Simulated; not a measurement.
```xyz
7

C    -1.1209   -2.0172    0.3532
C    -0.4195   -0.9872    0.2780
Ga    0.2918    0.9982   -0.5670
Li    1.1745   -0.1304    1.3207
H     0.4164    1.5114    1.1861
H     1.9715    0.3492   -0.2359
H    -1.7544   -2.8945    0.3781
```

Geometry: PBE-D3(BJ)/def2-SVPD.

Level of theory: isolated molecule in a Gaussian basis; Kohn-Sham density functional theory, functional PBE0.

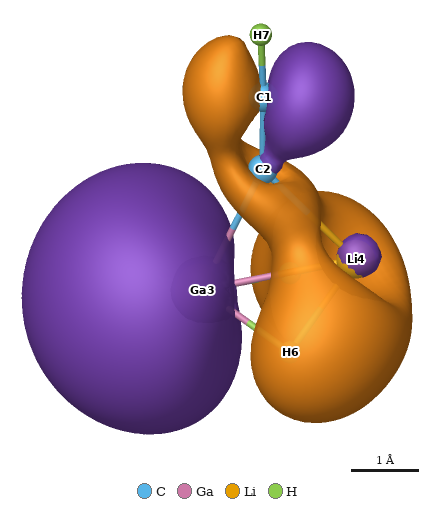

C2H3GaLi (charge −1). The HOMO at ±0.06 Å⁻³ᐟ² (orange and purple are the two phases), seen at an oblique angle.

Q: Where does this orbital lie, and at what energy?

A: It lies mainly on Ga3 (about 70 %), Li4 (about 10 %), H6 (about 5 %) and H5 (about 5 %). Its energy is −0.13 eV.

Cost: the run behind this (7 atoms in its input) needed 3.9 s on 2 threads of Arm Neoverse V2. The host was shared with other jobs. The program was a development build.
